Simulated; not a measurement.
Run report: GaN$_{3}$H$_{7}$F, geometry relaxation

System: GaN$_{3}$H$_{7}$F.
Method: RHF/def2-SVP.

The input holds or restrains some coordinates. It belongs to a series of runs on one base structure; here: pulled along the bonds that form and break, towards end B. Figures and captions count atoms from 1; the log counts them from 0 in places.

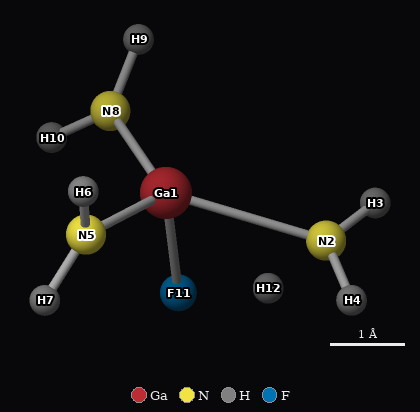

Fig. 1: The structure as given in the input (ball-and-stick view, seen at a tilt; atoms are numbered from 1 in the order of the input). Sticks mark near contacts.

The input:
```yaml
crystal:
  periodic: [false, false, false]
  atoms:
    - { symbol: Ga, position_ang: [0.0, 0.0, 0.0] }
    - { symbol: "N", position_ang: [0.0, 0.0, 2.28] }
    - { symbol: H, position_ang: [-0.877, -0.2713, 2.81] }
    - { symbol: H, position_ang: [0.877, 0.2713, 2.81] }
    - { symbol: "N", position_ang: [1.6714, 0.0, -0.965] }
    - { symbol: H, position_ang: [2.138, -0.9179, -1.2168] }
    - { symbol: H, position_ang: [2.1227, 0.9179, -1.2432] }
    - { symbol: "N", position_ang: [-1.6714, 0.0, -0.965] }
    - { symbol: H, position_ang: [-2.3403, -0.8164, -0.8664] }
    - { symbol: H, position_ang: [-1.9204, 0.8164, -1.5936] }
    - { symbol: F, position_ang: [-0.5819, 1.8066, 0.6306] }
    - { symbol: H, position_ang: [-0.3927, 1.2191, 1.7609] }
basis:
  gaussian: { orbitals: def2-SVP }
hamiltonian:
  xc: hf
relax:
  f_tol: 0.15
  max_steps: 25
  restrain:
    - { distance: [0, 10], at: 1.7, k: 30.0 }
    - { distance: [11, 1], at: 1.06, k: 30.0 }
    - { distance: [0, 1], at: 3.13, k: 30.0 }
    - { distance: [11, 10], at: 2.12, k: 30.0 }
```

Hardware: 2 threads of Arm Neoverse V1, 24 GiB of memory available, shared host.

Command:
```bash
dft run input.yaml --threads 2 --pin off --max-ram 3072MiB --backend cpu --events-out ev --progress --plain --runs-dir out
```

The program's output:
```
The last accepted step is kept in [file] (removed where the run ends without a failure and the disk answers)
Engine: dft, aarch64-unknown-linux-gnu
Functional definition: HF
  exchange = exact_x
  correlation = 0
1344 factors; integrals over basis functions are off by at most 3.4e-4 eV
mean field evaluation 1: about -59577.5201 eV, gradient 5.1e1 eV
mean field evaluation 2: about -59577.5766 eV, gradient 5.1e1 eV
mean field evaluation 4: about -59582.8562 eV, gradient 3.3e0 eV
mean field evaluation 8: about -59582.8985 eV, gradient 3.0e-4 eV
mean field -59582.89849691 eV, -2189.6311330222 hartree, gradient 2.0e-5 eV, S^2 0.000000; 0 other end points of the search recorded, 0 dependent functions left out
the calculation of the forces begins
reference -59582.89849691 eV, -2189.6311330222 hartree; 34, 34 occupied and 89, 89 virtual orbitals, 1344 factors
relax step   1: F+E_penalty+E_count = -59582.89849691 eV  Δ(F+E_penalty+E_count) = +0.000e0 eV  max|allowed force component| = 3.443e0 eV/Å  E_restraint = 24.13013091 eV  max|allowed force component, restraints' pulls added| = 2.569e1 eV/Å  Δτ_max = 0.0000 Å  (37 SCF iters, accepted)
  distance Ga 0 - F 10 = 2.0000 Å
  distance H 11 - N 1 = 1.3820 Å
  distance Ga 0 - N 1 = 2.2800 Å
  distance H 11 - F 10 = 1.2878 Å
these checks for a lower state are left out or cut short: starts, cluster_reference, orbital_swaps, neighbouring_geometries, increment
1344 factors; integrals over basis functions are off by at most 4.4e-4 eV
mean field evaluation 16: about -59583.9710 eV, gradient 5.9e-3 eV
mean field -59583.97103668 eV, -2189.6705481317 hartree, gradient 3.6e-5 eV, S^2 0.000000; 0 other end points of the search recorded, 0 dependent functions left out
[... from here on the field's lines of each further geometry are left out, up to the last ...]
relax step   2: F+E_penalty+E_count = -59583.97103668 eV  Δ(F+E_penalty+E_count) = -1.073e0 eV  max|allowed force component| = 4.847e0 eV/Å  E_restraint = 10.08196523 eV  max|allowed force component, restraints' pulls added| = 1.839e1 eV/Å  Δτ_max = 0.1949 Å  (33 SCF iters, accepted)
relax step   3: F+E_penalty+E_count = -59584.80784328 eV  Δ(F+E_penalty+E_count) = -8.368e-1 eV  max|allowed force component| = 3.682e0 eV/Å  E_restraint = 2.57093574 eV  max|allowed force component, restraints' pulls added| = 8.100e0 eV/Å  Δτ_max = 0.1948 Å  (33 SCF iters, accepted)
relax step   4: F+E_penalty+E_count = -59585.17189277 eV  Δ(F+E_penalty+E_count) = -3.640e-1 eV  max|allowed force component| = 2.771e0 eV/Å  E_restraint = 0.17440141 eV  max|allowed force component, restraints' pulls added| = 1.762e0 eV/Å  Δτ_max = 0.1947 Å  (32 SCF iters, accepted)
relax step   5: F+E_penalty+E_count = -59585.58285530 eV  Δ(F+E_penalty+E_count) = -4.110e-1 eV  max|allowed force component| = 2.814e0 eV/Å  E_restraint = 0.05778839 eV  max|allowed force component, restraints' pulls added| = 2.204e0 eV/Å  Δτ_max = 0.1946 Å  (33 SCF iters, accepted)
relax step   6: F+E_penalty+E_count = -59585.85836861 eV  Δ(F+E_penalty+E_count) = -2.755e-1 eV  max|allowed force component| = 1.460e0 eV/Å  E_restraint = 0.02686734 eV  max|allowed force component, restraints' pulls added| = 1.460e0 eV/Å  Δτ_max = 0.1946 Å  (32 SCF iters, accepted)
relax step   7: F+E_penalty+E_count = -59586.00266746 eV  Δ(F+E_penalty+E_count) = -1.443e-1 eV  max|allowed force component| = 1.062e0 eV/Å  E_restraint = 0.03008509 eV  max|allowed force component, restraints' pulls added| = 6.734e-1 eV/Å  Δτ_max = 0.2000 Å  (32 SCF iters, accepted)
relax step   8: F+E_penalty+E_count = -59586.05247992 eV  Δ(F+E_penalty+E_count) = -4.981e-2 eV  max|allowed force component| = 1.451e0 eV/Å  E_restraint = 0.03331036 eV  max|allowed force component, restraints' pulls added| = 1.082e0 eV/Å  Δτ_max = 0.1944 Å  (33 SCF iters, accepted)
relax step   9: F+E_penalty+E_count = -59586.15819322 eV  Δ(F+E_penalty+E_count) = -1.057e-1 eV  max|allowed force component| = 1.015e0 eV/Å  E_restraint = 0.03245675 eV  max|allowed force component, restraints' pulls added| = 2.221e-1 eV/Å  Δτ_max = 0.2000 Å  (32 SCF iters, accepted)
the calculation of the forces begins
reference -59586.17851806 eV, -2189.7516715762 hartree; 34, 34 occupied and 89, 89 virtual orbitals, 1344 factors
relax step  10: F+E_penalty+E_count = -59586.17851806 eV  Δ(F+E_penalty+E_count) = -2.032e-2 eV  max|allowed force component| = 9.842e-1 eV/Å  E_restraint = 0.03118520 eV  max|allowed force component, restraints' pulls added| = 5.137e-2 eV/Å  Δτ_max = 0.1754 Å  (32 SCF iters, accepted)
```

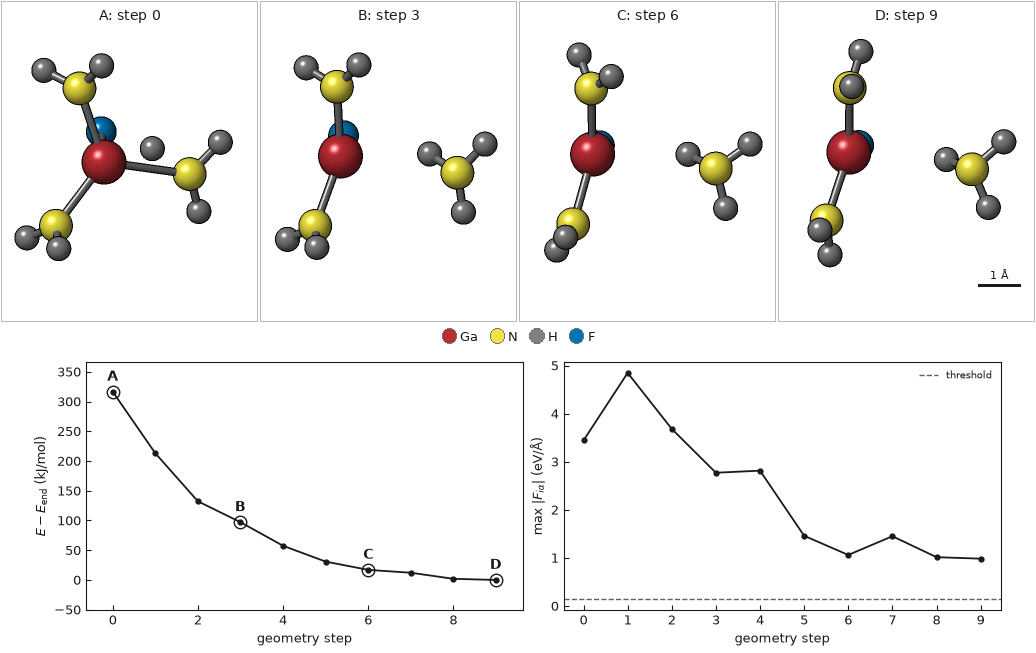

Fig. 2: Frames of the restrained relaxation (ball-and-stick view, seen at a tilt) above the curves, on which the letters mark them (the first geometry is step 0 here and step 1 in the log).

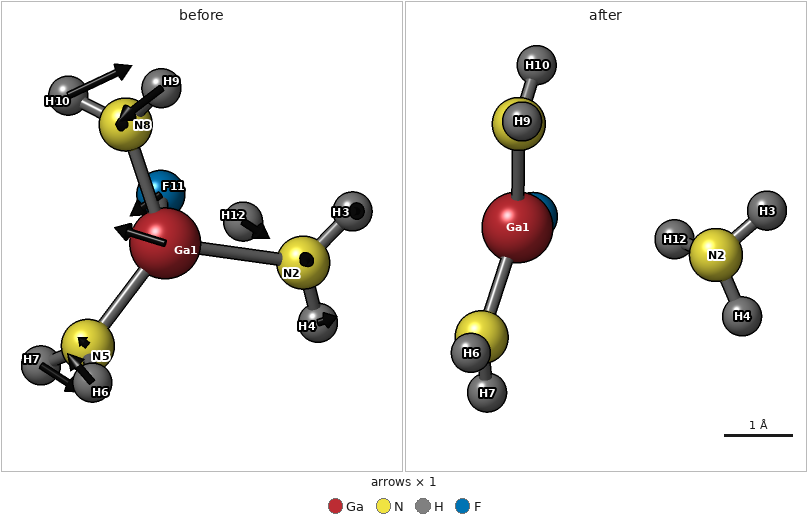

Fig. 3: Before (left) and after (right) the restrained relaxation, at one scale (ball-and-stick view, seen at a tilt). The black arrows give the displacements, at true length. The atom that moves furthest after the best rigid fit is H10 (1.08 Å). By element the largest moves are H 1.08 Å, Ga 0.85 Å, F 0.59 Å, N 0.30 Å. Among the contacts that change: Ga1–N2 2.280 → 3.119 Å, N2–H12 1.382 → 1.029 Å, Ga1–F11 2.000 → 1.731 Å, Ga1–N5 1.930 → 1.809 Å. New bonds form: N2–H12 (1.38 → 1.03 Å). Among the angles that change: N8–Ga1–F11 84.6° → 116.3°, H3–N2–H4 120.0° → 107.8°, H9–N8–H10 120.0° → 111.1°. After 9 geometry steps the energy has fallen by 316.5 kJ/mol. The largest force component goes from 3.4 to 0.98 eV/Å. (Atoms are counted from 1 in the order of the input.)

```
  distance Ga 0 - F 10 = 1.7307 Å
  distance H 11 - N 1 = 1.0287 Å
  distance Ga 0 - N 1 = 3.1187 Å
  distance H 11 - F 10 = 2.1256 Å
1344 factors; integrals over basis functions are off by at most 8.1e-4 eV
mean field -59586.17851806 eV, -2189.7516715762 hartree, gradient 3.5e-5 eV, S^2 0.000000; 1 other end points of the search recorded, 0 dependent functions left out
the calculation of the forces begins
reference -59586.17851806 eV, -2189.7516715762 hartree; 34, 34 occupied and 89, 89 virtual orbitals, 1344 factors
Total energy: -59586.17851806 eV, -2189.7516715762 hartree
Atom 0 at    -0.083689     0.587476    -0.606414 Å, force     0.027408    -0.814205    -0.135183 eV/Å
Atom 1 at    -0.117444     0.198908     2.487797 Å, force    -0.049700     0.942755    -0.547827 eV/Å
Atom 2 at    -0.896170    -0.025141     3.082590 Å, force     0.002586    -0.002747    -0.017159 eV/Å
Atom 3 at     0.723947     0.071337     3.022908 Å, force    -0.009300     0.007947     0.004226 eV/Å
Atom 4 at     1.569707     0.060787    -1.115941 Å, force    -0.005915    -0.051366    -0.006394 eV/Å
Atom 5 at     1.754639    -0.776883    -1.629787 Å, force     0.006127     0.002303     0.008118 eV/Å
Atom 6 at     2.405239     0.426386    -0.705226 Å, force    -0.006297     0.015369    -0.006748 eV/Å
Atom 7 at    -1.665632    -0.078952    -1.181144 Å, force     0.015116    -0.012669    -0.006278 eV/Å
Atom 8 at    -1.783975    -0.998690    -1.556433 Å, force     0.017665     0.028380    -0.010193 eV/Å
Atom 9 at    -2.540541     0.303304    -0.883168 Å, force    -0.013234    -0.001675     0.016444 eV/Å
Atom 10 at    -0.156730     2.063892     0.293703 Å, force    -0.055094     0.870158     0.313420 eV/Å
Atom 11 at    -0.183953     1.193275     2.232615 Å, force     0.070640    -0.984248     0.387574 eV/Å
Dipole moment:     0.017093    -0.441213     0.262061 e Å
```

Trajectory as extended XYZ (Å, eV, eV/Å), 10 frames, from step=1 to step=10:
```
12
Properties=species:S:1:pos:R:3:forces:R:3 step=1 energy=-59582.89850
Ga    0.0000    0.0000    0.0000   -0.6835   2.1700  -1.0370
N     0.0000    0.0000    2.2800   -1.3080   3.4429  -1.7576
H    -0.8770   -0.2713    2.8100    2.4995   0.2697  -0.5006
H     0.8770    0.2713    2.8100   -2.1652  -1.2571  -0.5678
N     1.6714    0.0000   -0.9650   -0.1452  -0.3932   0.6206
H     2.1380   -0.9179   -1.2168   -0.6891   2.6464   0.3607
H     2.1227    0.9179   -1.2432   -0.7184  -2.5428   0.5578
N    -1.6714    0.0000   -0.9650   -0.2439  -1.8478   0.4301
H    -2.3403   -0.8164   -0.8664    1.1770   2.3705  -0.8848
H    -1.9204    0.8164   -1.5936    0.3380  -2.1739   1.6005
F    -0.5819    1.8066    0.6306    1.2080  -0.3275   1.0283
H    -0.3927    1.2191    1.7609    0.7308  -2.3572   0.1498
12
Properties=species:S:1:pos:R:3:forces:R:3 step=2 energy=-59583.97104
Ga   -0.0223    0.0881   -0.1724   -0.4670   2.5548  -0.0616
N    -0.0223    0.0649    2.4027   -1.4728   4.3896  -4.8468
H    -0.8696   -0.2748    2.8348    1.0954  -0.1342   0.9751
H     0.8723    0.2628    2.8332   -0.9015  -0.7639   0.8589
N     1.6749    0.0001   -0.9646   -0.3190  -0.2999   0.4974
H     2.1335   -0.8953   -1.2143   -0.4074   1.8470   0.1749
H     2.1204    0.8947   -1.2399   -0.2996  -1.7457   0.3493
N    -1.6827   -0.0135   -0.9752   -0.3327  -1.5539  -0.1546
H    -2.3363   -0.8009   -0.8755    0.5194   1.4128  -0.7696
H    -1.9229    0.7948   -1.5806   -0.0622  -1.5385   1.1126
F    -0.5640    1.8018    0.4984    1.4231  -0.4300  -0.2399
H    -0.3554    1.1030    1.8950    1.2243  -3.7381   2.1044
12
Properties=species:S:1:pos:R:3:forces:R:3 step=3 energy=-59584.80784
Ga   -0.0407    0.1806   -0.3168    0.2257   1.6107   0.4622
N    -0.0402    0.1165    2.4835   -0.5281   1.6346  -3.6821
H    -0.8652   -0.2814    2.8621    0.4711  -0.5942   1.4170
H     0.8702    0.2553    2.8580   -0.1934  -0.7482   1.2839
N     1.6720   -0.0009   -0.9600   -0.3013  -0.0172   0.3527
H     2.1285   -0.8761   -1.2129   -0.2162   1.1380   0.0327
H     2.1197    0.8754   -1.2362    0.0341  -1.1783   0.2007
N    -1.6905   -0.0316   -0.9875   -0.4589  -1.0449  -0.6448
H    -2.3355   -0.7918   -0.8852   -0.1216   0.4712  -0.6296
H    -1.9299    0.7766   -1.5682   -0.4624  -1.0823   0.7235
F    -0.5364    1.8013    0.3457    1.3373   0.2477   0.0060
H    -0.3265    1.0018    2.0590    0.2139  -0.4371   0.4776
12
Properties=species:S:1:pos:R:3:forces:R:3 step=4 energy=-59585.17189
Ga   -0.0491    0.2918   -0.4763    0.2265  -0.3533   0.4215
N    -0.0491    0.1265    2.5594   -0.5833   1.3988  -2.7709
H    -0.8533   -0.3233    2.9430    0.7351  -0.3262   1.0279
H     0.8744    0.2145    2.9302   -0.4394  -0.6432   0.9572
N     1.6748    0.0080   -0.9566   -0.6507   0.0539   0.4028
H     2.1157   -0.8480   -1.2156    0.0918   0.1061  -0.1957
H     2.1465    0.8433   -1.2312    0.5661  -0.1203  -0.0496
N    -1.7088   -0.0745   -1.0460    0.4224  -0.6185  -0.3443
H    -2.3546   -0.8121   -0.9134   -0.3750  -0.1140  -0.3275
H    -2.0003    0.7394   -1.5509   -0.9098  -0.2530   0.0926
F    -0.4307    1.8380    0.2286    0.6634   1.3662   0.3835
H    -0.3400    1.0222    2.1704    0.2529  -0.4966   0.4026
12
Properties=species:S:1:pos:R:3:forces:R:3 step=5 energy=-59585.58286
Ga   -0.0582    0.3953   -0.5638   -0.2011  -0.7378   0.4322
N    -0.0640    0.1116    2.5428   -0.7384   1.6303  -2.8141
H    -0.8212   -0.2981    3.0223   -0.1381  -0.4082   0.9862
H     0.8183    0.1838    2.9754    0.4187  -0.2194   0.9225
N     1.6679    0.0151   -0.9585    0.7083   0.7466  -0.3864
H     2.0697   -0.8667   -1.2509   -0.2542   0.6910   0.0259
H     2.2543    0.8371   -1.1780   -0.5023  -1.3891   0.3670
N    -1.7156   -0.1262   -1.1142   -0.4656   0.9254  -0.6625
H    -2.3254   -0.9209   -0.9626    0.4857   0.6866  -0.1999
H    -2.1835    0.7244   -1.4873    0.0772  -1.6631   0.7028
F    -0.2681    1.9355    0.2353    0.1930   0.7645   0.0185
H    -0.3488    1.0347    2.1810    0.4167  -1.0269   0.6079
12
Properties=species:S:1:pos:R:3:forces:R:3 step=6 energy=-59585.85837
Ga   -0.0684    0.4477   -0.5907   -0.0436  -1.1944  -0.0181
N    -0.0823    0.1068    2.5112   -0.6117   1.0641  -1.2264
H    -0.8447   -0.2232    3.0857    0.4737   0.1705   0.0432
H     0.7933    0.1441    3.0015   -0.2197  -0.0613   0.2114
N     1.6507    0.0246   -0.9744    0.2506   0.4558  -0.1036
H     2.0048   -0.8399   -1.3355   -0.0744   0.1762  -0.0590
H     2.3156    0.7868   -1.0627   -0.2849  -0.6555   0.1566
N    -1.6991   -0.1365   -1.1762   -0.5594   1.4597  -0.3441
H    -2.2275   -0.9755   -1.0376    0.2348   0.0469   0.0176
H    -2.3206    0.6719   -1.3595    0.5679  -1.3471   0.3542
F    -0.1910    1.9678    0.2308   -0.0500   1.0466   0.2307
H    -0.3053    1.0511    2.1488    0.3167  -1.1614   0.7374
12
Properties=species:S:1:pos:R:3:forces:R:3 step=7 energy=-59586.00267
Ga   -0.0588    0.4863   -0.5740   -0.0344  -1.0063  -0.1056
N    -0.1412    0.1222    2.5217   -0.2829   1.0016  -0.9531
H    -0.8517   -0.1326    3.1899    0.2789   0.0905  -0.0551
H     0.7725    0.0987    2.9418   -0.1909  -0.0092   0.1395
N     1.6321    0.0096   -0.9926    0.2987   0.1193  -0.0808
H     1.9053   -0.8087   -1.5061   -0.0725   0.2387   0.0686
H     2.3554    0.7123   -0.9828   -0.1460  -0.3903   0.0640
N    -1.6608   -0.1186   -1.1747   -0.5792   0.5795  -0.1855
H    -2.0809   -1.0276   -1.1250    0.2162   0.1336  -0.0164
H    -2.3648    0.6053   -1.3009    0.3141  -0.6734   0.1963
F    -0.1648    1.9981    0.2637   -0.0107   0.9776   0.2780
H    -0.3169    1.0807    2.1805    0.2086  -1.0615   0.6502
12
Properties=species:S:1:pos:R:3:forces:R:3 step=8 energy=-59586.05248
Ga   -0.0716    0.5242   -0.6033    0.1831  -0.7233   0.2231
N    -0.1142    0.1785    2.4859   -0.1130   1.2042  -0.2151
H    -0.8643   -0.1502    3.0839    0.3598   0.2143  -0.2088
H     0.7545    0.1346    3.0071   -0.3982  -0.0782  -0.1649
N     1.6064   -0.0183   -0.9990    0.7032  -0.1018  -0.4508
H     1.8161   -0.7795   -1.6423   -0.0471   0.7605   0.5597
H     2.4030    0.5974   -0.8370   -0.6299  -0.7096  -0.1752
N    -1.6624   -0.0961   -1.1978   -1.0815  -0.3242  -0.1340
H    -1.9479   -1.0753   -1.2585    0.3041   1.0390   0.0109
H    -2.4685    0.5300   -1.1627    0.6316  -0.7436   0.0504
F    -0.1503    2.0009    0.3072   -0.0438   0.9136   0.0905
H    -0.2754    1.1795    2.2580    0.1317  -1.4508   0.4142
12
Properties=species:S:1:pos:R:3:forces:R:3 step=9 energy=-59586.15819
Ga   -0.0661    0.5572   -0.5864   -0.0876  -0.8817  -0.2168
N    -0.1434    0.1851    2.5064   -0.0433   0.9529  -0.5907
H    -0.8949   -0.0420    3.1360    0.0594   0.0321  -0.0595
H     0.7250    0.0803    3.0040   -0.0765   0.0146  -0.0028
N     1.5863   -0.0045   -1.0528    0.2221   0.1256   0.0659
H     1.7842   -0.7292   -1.7137   -0.0485   0.0256   0.0492
H     2.4218    0.4784   -0.7759   -0.1517  -0.1219  -0.0419
N    -1.6501   -0.0848   -1.1978   -0.0508   0.0195   0.0394
H    -1.8328   -1.0509   -1.3963    0.0208   0.1687  -0.0037
H    -2.4969    0.4166   -1.0004    0.0626  -0.1702   0.0018
F    -0.1741    2.0469    0.2905    0.0129   0.8502   0.2940
H    -0.2336    1.1725    2.2279    0.0805  -1.0154   0.4651
12
Properties=species:S:1:pos:R:3:forces:R:3 step=10 energy=-59586.17852
Ga   -0.0837    0.5875   -0.6064    0.0274  -0.8142  -0.1352
N    -0.1174    0.1989    2.4878   -0.0497   0.9428  -0.5478
H    -0.8962   -0.0251    3.0826    0.0026  -0.0027  -0.0172
H     0.7239    0.0713    3.0229   -0.0093   0.0079   0.0042
N     1.5697    0.0608   -1.1159   -0.0059  -0.0514  -0.0064
H     1.7546   -0.7769   -1.6298    0.0061   0.0023   0.0081
H     2.4052    0.4264   -0.7052   -0.0063   0.0154  -0.0067
N    -1.6656   -0.0790   -1.1811    0.0151  -0.0127  -0.0063
H    -1.7840   -0.9987   -1.5564    0.0177   0.0284  -0.0102
H    -2.5405    0.3033   -0.8832   -0.0132  -0.0017   0.0164
F    -0.1567    2.0639    0.2937   -0.0551   0.8702   0.3134
H    -0.1840    1.1933    2.2326    0.0706  -0.9842   0.3876
```

Results in brief:

- outcome: converged under the restraints of the input
- total energy: −59586.1785 eV
- mean-field energy: −59586.1785 eV
- largest force (length of the vector) at the end, held atoms and coordinates included: 1.091 eV/Å
- wall time: 26 s (CPU time 49 s)
- peak memory: 0.3 GiB
